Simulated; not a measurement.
## Single-point calculation, with input and output: C2F3Si

- system: C2F3Si, multiplicity 2, SMILES [C]#C[Si](F)(F)F
- method: r2SCAN/def2-SVP, UKS

The geometry was optimised with wB97X-V/def2-SVP.

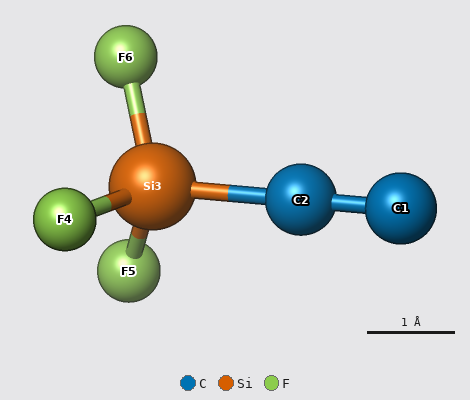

*The structure (ball-and-stick view, seen at a tilt; atoms are numbered from 1 in the order of the input).*

Bond lengths as drawn: C–C 1.22 Å, C–Si 1.81 Å and F–Si 1.60 Å.

### Summary

| quantity | value |
| --- | --- |
| outcome | converged |
| total energy | −664.668698 hartree |
| basis functions | 88 |
| ⟨S²⟩ | 0.811 |
| SCF solution under orbital rotations | stable |
| hardware | 1 thread of Arm Neoverse V1, 24 GiB of memory available, shared host |
| wall time | 9.9 s |
| peak memory | 0.16 GiB |

### The input
```yaml
crystal:
  periodic: [false, false, false]
  atoms:
    - {symbol: C, position_ang: [-0.333469, -2.383926, 0.710125]}
    - {symbol: C, position_ang: [-0.167741, -1.228221, 0.360530]}
    - {symbol: Si, position_ang: [0.078404, 0.487123, -0.158271]}
    - {symbol: F, position_ang: [-1.030165, 0.916921, -1.223972]}
    - {symbol: F, position_ang: [1.515933, 0.671112, -0.828364]}
    - {symbol: F, position_ang: [-0.020963, 1.472990, 1.093751]}
basis:
  gaussian:
    orbitals: def2-SVP
magnetization:
  spin_polarized: true
  initial_magnetization: 1
hamiltonian:
  xc: {name: r2SCAN}
```

Launch command:
```bash
dft run job.yaml --threads 1 --pin off --max-ram 3480MiB --events-out events.jsonl --progress --plain --runs-dir runs
```

### The program's output
```
Functional definition: r2SCAN
  name "r2SCAN"
  parameter k0 = 0.174
  parameter k1 = 0.065
  parameter a1 = 4.9479
  exchange = r2scan_x(k0 = k0, k1 = k1, a1 = a1)
  correlation = r2scan_c
956 factors; their error is unknown
mean field evaluation 1: about -18079.9379 eV, gradient 4.2e1 eV
mean field evaluation 2: about -18069.7363 eV, gradient 6.5e1 eV
mean field evaluation 4: about -18086.5134 eV, gradient 4.6e0 eV
mean field evaluation 8: about -18086.6187 eV, gradient 2.2e-1 eV
mean field evaluation 16: about -18086.5567 eV, gradient 5.5e-4 eV
mean field -18086.55665734 eV, -664.6686976489 hartree, gradient 9.0e-6 eV, S^2 0.810583; 0 other end points of the search recorded, 0 dependent functions left out
reference -18086.55666518 eV, -664.6686979370 hartree; 27, 26 occupied and 61, 62 virtual orbitals, 956 factors
Total energy: -18086.55666518 eV, -664.6686979370 hartree
```
